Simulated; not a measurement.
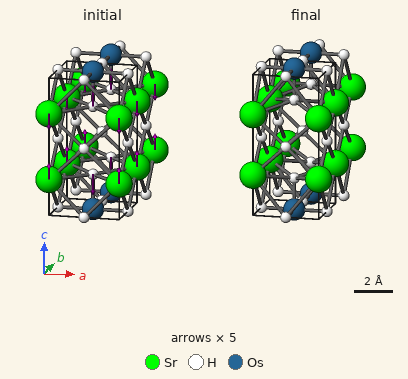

The structure of a crystal of Sr2H6Os (built on the In2Ni6C-123 type type) before (left) and after (right) a relaxation, at one scale. The purple arrows give the displacements (the part carried along by the change of the cell is left out), 5 times their true length.

A ball-and-stick model of the cell of the calculation, repeated 1 × 2 × 1 with one cell outlined, seen slightly off an axis.

Method: DFT, PBEsol, plane waves, PAW. Settings: plane-wave cutoff 420 eV; k-point mesh 6 × 6 × 4; occupations fermi dirac; smearing width 0.03 eV; no spin polarisation; cell and atoms relaxed; force threshold 0.01 eV/Å; at most 120 steps.

### What changed between the two?

The largest moves relative to the cell, 0.23 Å, are those of H atoms. By element the largest moves are H 0.23 Å, Sr 0.18 Å. Os stays in place. Cell: a = b 3.840 → 3.596 Å (−6.4 %), c 7.513 → 7.701 Å (+2.5 %). Volume −10.1 %. Among the contacts that change: Sr–Sr 3.588 → 3.312 Å, Sr–Sr 3.840 → 3.596 Å, H–Os 1.903 → 1.717 Å, H–Sr 2.628 → 2.445 Å. Bond angles that change, for instance: Sr–H–Sr 177.5° → 158.7°, Sr–H–Os 91.3° → 100.6°. The space group stays P4/mmm (No. 123). Over 5 accepted moves (7 points after the start) the energy falls by 0.889 eV per cell of the calculation. The largest force component goes from 1.7 to 0.00038 eV/Å. Pressure: −8.42 GPa at the start and 0.00 GPa at the end. At 2 points the geometry stayed and the basis and grid were re-selected for the new cell (energy shift of 5.2 meV per cell of the calculation at most each time). Cost: 10 s on 4 threads of Arm Neoverse V2, with other jobs on the host, peak memory 0.45 GiB.
